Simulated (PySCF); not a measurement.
```csv
atom,x (Å),y (Å),z (Å)
N,3.4435,1.5841,-0.3188
C,2.7672,0.6607,-0.2816
Si,1.6840,-0.8596,-0.1893
C,0.0273,-0.2778,0.5838
C,-0.9128,0.2355,-0.4925
F,-1.2601,-0.7932,-1.3379
F,-0.2525,1.1118,-1.3106
C,-2.0950,0.8896,0.1115
N,-3.0860,0.3355,0.5858
H,1.5024,-1.3860,-1.5363
H,2.3178,-1.7825,0.7547
H,-0.4800,-1.0972,1.0916
H,0.1861,0.5195,1.3102
H,-3.8424,0.8591,1.0072
```

Geometry: GFN2-xTB.

Theory: UKS B3LYP, pcH-1 on C F H N Si, non-relativistic, mean-field spin-orbit, GIAO (PySCF 2.14.0, density-fitted response routines).

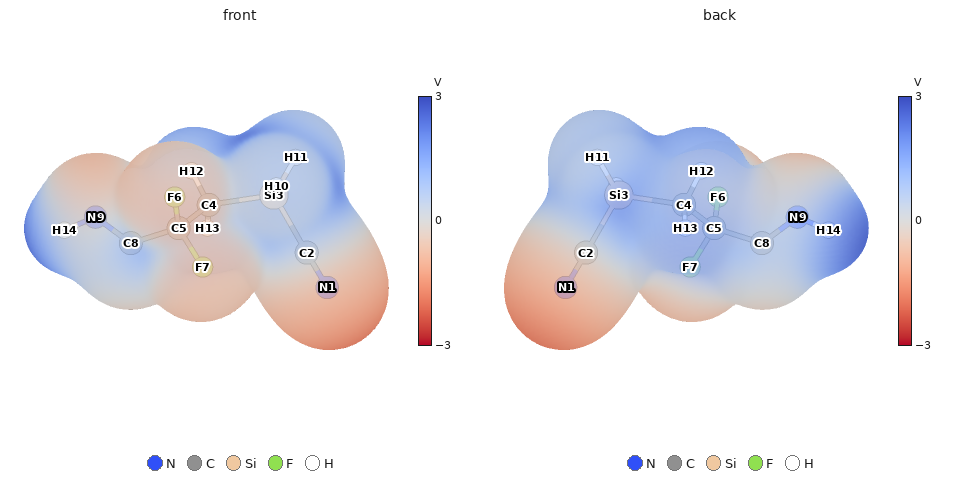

C₄H₅F₂N₂Si (SMILES [H]/N=[C]/C(F)(F)C[SiH2]C#N) (doublet). The electrostatic potential painted on the density surface at 0.002 e/bohr³, seen from the front and from behind; the colour scale runs from red (negative) to blue (positive).

Question: Which sites attract a positive test charge, and which a negative one?

Answer: A positive charge is drawn to the negative regions and a negative charge to the positive ones. The most negative region (about −1.8 V) lies over N1, the most positive (about +2.4 V) over H14. N1 is a likely acceptor of a hydrogen bond.

The PySCF run behind this (14 atoms in its input) took 90 s on one thread of Arm Neoverse V2, with a peak memory of 0.98 GiB. The host was shared with other jobs.
